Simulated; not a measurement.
## Single-point calculation of CmAs

CmAs (F-43m, 2 atoms in the cell), computed with DFT, PBEsol, plane waves, PAW, spin-polarised.

The structure was built on a prototype by a generator; it need not be a known phase. Figures and captions count atoms from 1; the log counts them from 0 in places.

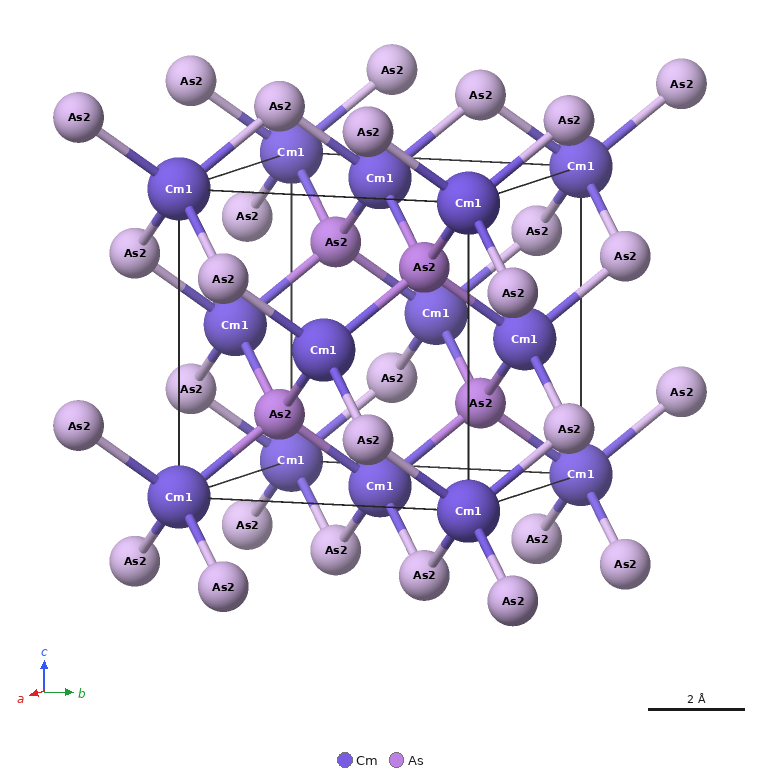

The input geometry (ball-and-stick view of the cell 4 times as large as that of the calculation, set on its symmetry axes, seen slightly off an axis; neighbours outside the cell are drawn fainter; atoms are numbered from 1 in the order of the input). Near neighbours in the crystal (not all of them lie inside the picture): Cm has 4 As at 2.81 Å; As has 4 Cm at 2.81 Å.

**The input**
```yaml
crystal:
  lattice:
    - [0.0, 3.242261331, 3.242261331]
    - [3.242261331, 0.0, 3.242261331]
    - [3.242261331, 3.242261331, 0.0]
  atoms:
    - { symbol: Cm, position: [0.0, 0.0, 0.0], spin: 7.0 }
    - { symbol: As, position: [0.25, 0.25, 0.25] }
basis:
  ecutwfc: 420
  ecutrho_ratio: 4
kpoints:
  mp_grid: { grid: [4, 4, 4] }
hamiltonian:
  xc: pbesol
scf:
  occupations: { method: cold, width: 0.005 }
output:
  forces: true
  stress: true
magnetization:
  spin_polarized: true
```

Hardware: 4 threads of Arm Neoverse N1, 98 GiB of memory available, shared host.

Run as:
```bash
dft run input.yaml --threads 4 --pin off --max-ram 4096MiB --backend cpu --events-out ev --progress --plain --runs-dir out
```

**What the program printed**
```
Engine: dft, aarch64-unknown-linux-gnu
Pseudopotentials: kind: paw
Pseudopotential: Cm, paw, valence charge 18, recommended cutoff 420 eV (normal), Cm.paw
Pseudopotential: As, paw, valence charge 15, recommended cutoff 420 eV (normal), As.paw
Functional definition: PBEsol
  exchange = pbesol_x
  correlation = pbesol_c
Crystal: 2 atoms, lattice volume = 68.167 Å³
Basis set: ecut = 420 eV, 1363 PW (Γ), exchange–correlation on 64×64×64 points (8 copies of the dense FFT grid, shifted against one another)
Bands: 24, of which v1, the nominal top of the filled ones, is band 17 counted from 1 (16 counted from 0)
Symmetry: 24 space group operations
Space group: F-43m (ITA 216), of the structure as read, at distance tolerance 4.1e-5 Å
Magnetic group: BNS 216.74 (UNI 1576), of the structure as read, at distance tolerance 4.1e-5 Å
k-points: 8 of 64 (time reversal used)
Non-local potential: Cm, projectors of the file, l = 0: 3, l = 1: 2, l = 2: 2, l = 3: 3
Non-local potential: As, projectors of the file, l = 0: 2, l = 1: 2, l = 2: 3, l = 3: 1
PAW form: soft (Blöchl's): semilocal exchange-correlation on the pseudo side does not see the compensation charge
PAW frozen core: Cm, regenerated for the run's functional, and the local potential with it (the file was generated under x = pbe(κ = 0.804, μ = 0.2195149727645171), c = pbe(β = 0.06672455060314922))
PAW frozen core: As, regenerated for the run's functional, and the local potential with it (the file was generated under x = pbe(κ = 0.804, μ = 0.2195149727645171), c = pbe(β = 0.06672455060314922))
PAW one-centre angular grid: Cm, 590 points (default); XC on 64 Gauss nodes
PAW one-centre angular grid: As, 590 points (default); XC on 64 Gauss nodes
Initial density: superposition of atomic densities (chi_scale 0.1, normalization cell, long waves kept (reshape's long-wave potential 0.00 eV rms))
Starting moments: Σ|m| = 7 μB on 1 of 2 sites
Initial wavefunctions: pseudopotential atomic-orbital guess
Functional: x = pbesol(κ = 0.804, μ = 0.12345679012345678), c = pbesol(β = 0.046)
SCF iter   1: F=—  HF=-20808.655946 eV  |F-HF|=—  |Δ(HF+E_count)|=         —  Δρ=2.56e-2 (↑2.56e-2 ↓1.91e-2)  dr2=1.69e0  dr2_m=2.43e-2  M=7.000 μB ∫|m|=7.051 μB  β_m=0.30  ethr=3.10e-3  ⟨swp⟩=5.8  Hψ=1440  notcnv=0
Mixer restart at iter 1: flushing history
preconditioner: auto → none  [insulator: Δε(μ)=0.565 eV  Ē_g=5.446 eV  σ=0.005 eV  W_gap=1.00  n_scr=14 (ndim 8)  ℏωp=17.4 eV  f_vac=0.008  D(μ)=0.00/eV (n_scr^D=0)  ε∞_Penn≈11.2]
SCF iter   2: F=—  HF=-20808.300204 eV  |F-HF|=—  |Δ(HF+E_count)|=   3.56e-1  Δρ=1.17e-2 (↑1.17e-2 ↓1.15e-2)  dr2=3.28e-1  dr2_m=3.71e-3  M=7.000 μB ∫|m|=7.063 μB  β_m=0.37  ethr=3.10e-3  ⟨swp⟩=2.4  Hψ=797  notcnv=0  defer=19
SCF iter   3: F=—  HF=-20808.232466 eV  |F-HF|=—  |Δ(HF+E_count)|=   6.77e-2  Δρ=5.85e-3 (↑5.85e-3 ↓5.71e-3)  dr2=7.01e-2  dr2_m=1.26e-3  M=7.000 μB ∫|m|=7.072 μB  β_m=0.50  ethr=9.94e-4  ⟨swp⟩=2.0  Hψ=548  notcnv=0  defer=19
SCF iter   4: F=—  HF=-20808.222437 eV  |F-HF|=—  |Δ(HF+E_count)|=   1.00e-2  Δρ=9.02e-4 (↑9.02e-4 ↓7.93e-4)  dr2=1.13e-3  dr2_m=1.25e-4  M=7.000 μB ∫|m|=7.086 μB  β_m=0.56  ethr=2.12e-4  ⟨swp⟩=3.1  Hψ=736  notcnv=0  defer=19
SCF iter   5: F=—  HF=-20808.223182 eV  |F-HF|=—  |Δ(HF+E_count)|=   7.46e-4  Δρ=3.52e-4 (↑3.52e-4 ↓2.23e-4)  dr2=8.44e-5  dr2_m=2.45e-5  M=7.000 μB ∫|m|=7.091 μB  β_m=0.64  ethr=3.44e-6  ⟨swp⟩=2.1  Hψ=735  notcnv=0  defer=19
SCF iter   6: F=—  HF=-20808.223326 eV  |F-HF|=—  |Δ(HF+E_count)|=   1.44e-4  Δρ=9.61e-5 (↑8.44e-5 ↓9.61e-5)  dr2=5.60e-6  dr2_m=3.20e-6  M=7.000 μB ∫|m|=7.095 μB  β_m=0.66  ethr=2.56e-7  ⟨swp⟩=2.0  Hψ=733  notcnv=0  defer=19
SCF iter   7: F=—  HF=-20808.223343 eV  |F-HF|=—  |Δ(HF+E_count)|=         —  Δρ=9.00e-5 (↑3.01e-5 ↓9.00e-5)  dr2=6.05e-6  dr2_m=1.59e-6  M=7.000 μB ∫|m|=7.096 μB  β_m=0.66  ethr=1.70e-8  ⟨swp⟩=2.0  Hψ=632  notcnv=0  defer=19
Mixer restart at iter 7: flushing history
iteration 7: the input's own smearing fills from here on; a Gaussian of 0.005 eV has filled iterations ahead of it
SCF iter   8: F=—  HF=-20808.223346 eV  |F-HF|=—  |Δ(HF+E_count)|=   2.72e-6  S|Δr|=    0.00e0  Δρ=6.83e-5 (↑6.83e-5 ↓3.51e-5)  dr2=1.02e-5  dr2_m=2.55e-7  M=7.000 μB ∫|m|=7.096 μB  β_m=0.52  ethr=1.70e-8  ⟨swp⟩=2.0  Hψ=688  notcnv=0  defer=19
SCF iter   9: F=—  HF=-20808.223344 eV  |F-HF|=—  |Δ(HF+E_count)|=   2.50e-6  S|Δr|=    0.00e0  Δρ=3.27e-5 (↑1.27e-5 ↓3.27e-5)  dr2=6.37e-7  dr2_m=2.59e-7  M=7.000 μB ∫|m|=7.097 μB  β_m=0.58  ethr=1.70e-8  ⟨swp⟩=2.0  Hψ=686  notcnv=0  defer=19
SCF iter  10: F=-20808.223344 eV  HF=-20808.223344 eV  |F-HF|=6.52e-9  |Δ(HF+E_count)|=   2.18e-7  S|Δr|=    0.00e0  Δρ=6.05e-6 (↑5.47e-6 ↓6.05e-6)  dr2=2.23e-8  dr2_m=1.56e-8  M=7.000 μB ∫|m|=7.097 μB  ethr=3.03e-10  ⟨swp⟩=2.5  Hψ=1297  notcnv=0
SCF 1 converged in 10 iterations: F = -20808.223344 eV  dr2 = 2.23e-8
  greatest PAW one-centre occupation: 0.999 electrons in one spin orbital (limit 2), on the As atom at site 1 (counted from 0), in its partial waves of l = 2
```

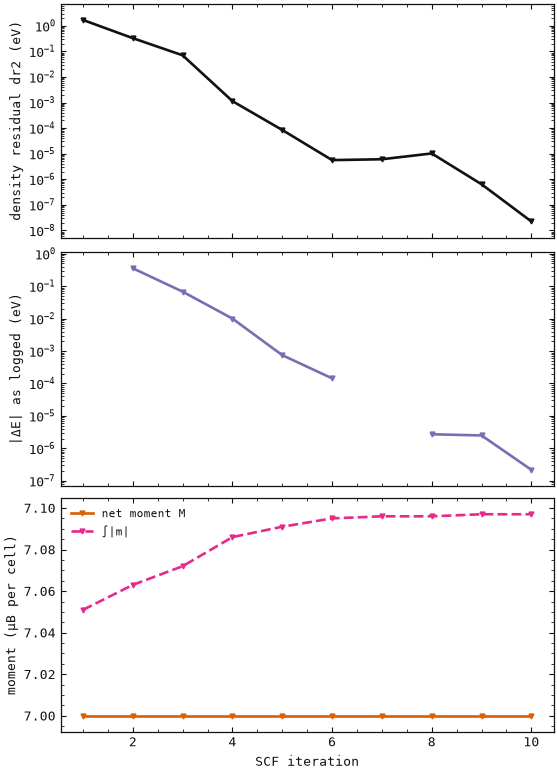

Convergence of the self-consistent field: density residual dr2, size of the energy change and magnetic moment against the SCF iteration. The residual falls almost steadily, with no more than small rises. The net moment stays at 7.0 μB per cell.

```
this state was not tested for a lower state beside it, because cold or Methfessel-Paxton smearing, or corrected tetrahedra, fill the levels in a way that the test cannot read (fill_not_monotonic; see scf.lower_state_search)
SCF converged after 10 iterations
Magnetization: 7.0000 μB (20.0000 up, 13.0000 down)
Absolute magnetization: 7.0948 μB (∫|ρ↑−ρ↓|, with the PAW one-centre terms)
Spin contamination: 0.0165 ħ² per cell (⟨S²⟩ above its minimum at these occupations)
Per-site moments (μB) at R_I (Å): [(6.638874626519688, 1.1582507798210029), (-0.034317983480849766, 1.1582507798210029)]
Free energy (F): -20808.223344 eV
Harris-Foulkes:  -20808.223344 eV  (|F-HF|=6.52e-9)
Internal energy: -20808.223344 eV  (E = F + TS)
E sigma→0 (E₀):  -20808.223344 eV
Fermi energy:    8.675181 eV
Step filling:    the computed levels leave a gap of 0.7300 eV = 146.0 smearing widths at the electron count; against every level under it full and every level over it empty, smearing changes F+E_penalty+E_count by +0.00e0 meV and its σ→0 estimate by +0.00e0 meV
--- Per-component energies (eV) ---
  E_band       = -322.845914
  E_kinetic    = 460.539284
  E_local      = -4336.334517  (includes V_loc(G=0)·N_el)
  E_nonlocal   = 117.598427
  E_hartree    = 1977.938033
  E_xc         = -252.963238
  E_vxc        = -270.283211  (∫ρ·V_xc dr)
  E_paw        = -15500.658813  (= ΣΔE_a)
  E_vpaw       = -250.253193  (= ΣTr[D̂ρ^β])
  E_aug_tail   = 0.000008  (compensation charges beyond the density's cutoff)
  E_ewald      = -3275.560596
  E_core_change = 1.218067  (= ΣΔE_core)
  E_smearing   = -0.000000  (= −TS)
  E_closure    = 0.000000  (closes the sum)
  Σ components = -20808.223344   (vs F -20808.223344, Δ=0.00e0)
--- Forces (eV/Å), atoms counted from 1 ---
  atom   1  Cm     0.00000000    -0.00000000     0.00000000
  atom   2  As    -0.00000000     0.00000000     0.00000000
  max |Σ_I F_I| component: 1.09e-16 eV/Å
--- Stress (GPa, compression-positive) ---
       -0.026203       0.000000      -0.000000
        0.000000      -0.026203       0.000000
       -0.000000       0.000000      -0.026203
  P = ⅓ Tr σ = -0.0262 GPa (-0.262 kbar)
```

**Results in brief**

- outcome: converged
- space group (tolerance 0.01 Å): F-43m (216)
- electrons treated: 33
- free energy: −20808.2233 eV
- Fermi energy: 8.675 eV
- net moment of the cell: 7.00 μB
- integrated absolute moment: 7.09 μB
- pressure: −0.03 GPa
- largest force (length of the vector): under 0.001 eV/Å
- wall time: 2.6 s (CPU time 7.4 s)
- peak memory: 0.39 GiB

**Notes**

Settings chosen away from the usual ones: kpoints.mp_grid.grid = [4, 4, 4], scf.occupations.method = "cold", scf.occupations.width = 0.005. These settings are looser than, or depart from, a standard set-up, so the numbers are not reference values for this system. The electronic state found may not be the lowest one. The program warns: the state was not tested for a lower one. Spin–orbit coupling is left out, which matters for Cm.
